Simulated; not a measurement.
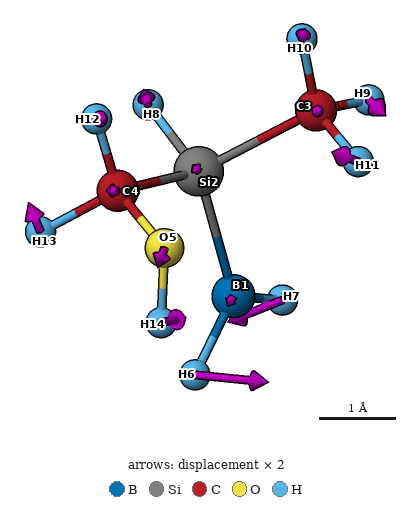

A relaxation of C₂H₉BOSi (coarse preliminary run). The starting structure is drawn; purple arrows show the displacements, 2 times their true length. The two geometries are superimposed by the best rigid fit.

A ball-and-stick model, seen from a free direction.

The start comes from a force field.

Theory: RKS PBE-D4/def2-SVP. (force threshold 0.03 eV/Å; at most 200 steps)

### What happened in the run?

The atom that moves furthest after the best rigid fit is H6 (0.55 Å). Largest moves by element: H 0.55 Å, O 0.16 Å, C 0.10 Å, B 0.09 Å, Si 0.07 Å. Some distances before and after: C4–H13 1.229 → 1.118 Å, B1–Si2 1.922 → 2.014 Å, C4–O5 1.339 → 1.429 Å, Si2–H8 1.440 → 1.512 Å. Bond angles that change, for instance: Si2–C4–H13 105.5° → 112.1°, O5–C4–H12 112.6° → 106.8°, H9–C3–H11 104.8° → 109.2°. Among other motions, groups turn about B1–Si2 by about 30°, C4–O5 by about 20°. Over 13 accepted moves (15 points after the start) the energy falls by 0.793 eV. The largest force component goes from 5 to 0.022 eV/Å. The line search rejected the trial steps at points 10, 12 of the run, counted from 0. Cost: 19 s on 4 threads of AMD EPYC 9B14 (shared host).
